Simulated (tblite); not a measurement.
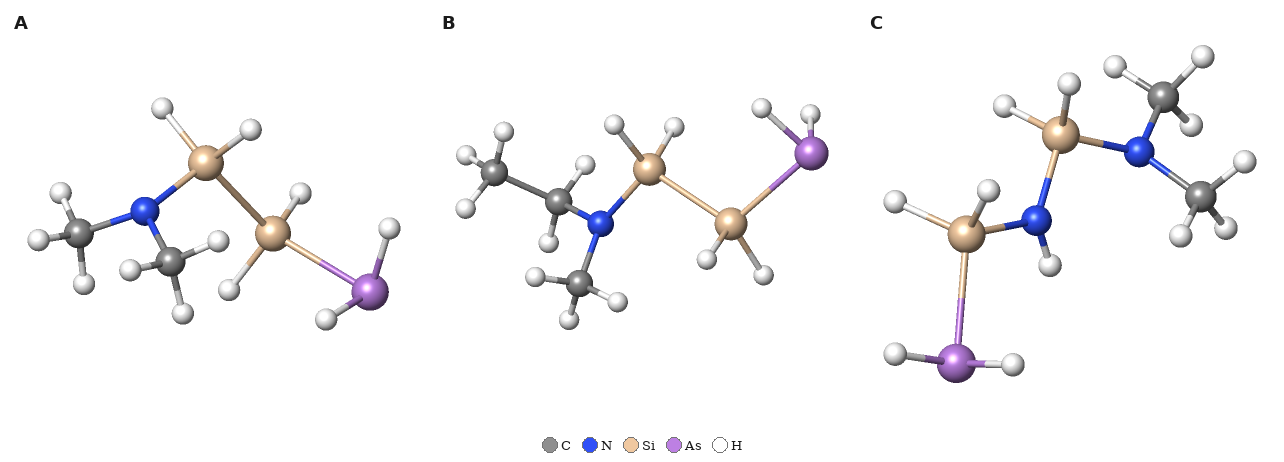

Figure made from data computed with tblite.

```xyz
18
charge 0, multiplicity 1
C    -0.8675    0.7696   -1.3728
N    -1.1857   -0.2997   -0.4636
C    -2.2562    0.0518    0.4331
Si    0.0803   -1.3553    0.0632
Si    1.6815   -0.2816    1.3766
As    3.3241    0.9066    0.2047
H    -1.7581    1.0575   -1.9377
H    -0.1046    0.4382   -2.0743
H    -0.4956    1.6627   -0.8481
H    -2.0006    0.9128    1.0656
H    -2.4855   -0.7938    1.0768
H    -3.1510    0.3075   -0.1412
H    -0.6412   -2.4498    0.7224
H     0.6556   -1.8441   -1.2022
H     1.0581    0.6947    2.2995
H     2.3882   -1.2087    2.2828
H     3.4433   -0.1641   -0.8434
H     2.3061    1.6020   -0.6532
```

Which panel shows the molecule in this file?

A. The file holds C2H12AsNSi2, `CN(C)[SiH2][SiH2][AsH2]`.

Cost: 3 timed runs behind this (inputs of 18 to 21 atoms) took 2.3 to 3.7 s of wall time each, on one thread of Intel Xeon at 2.5 GHz. The hosts were shared, so the times are rough.
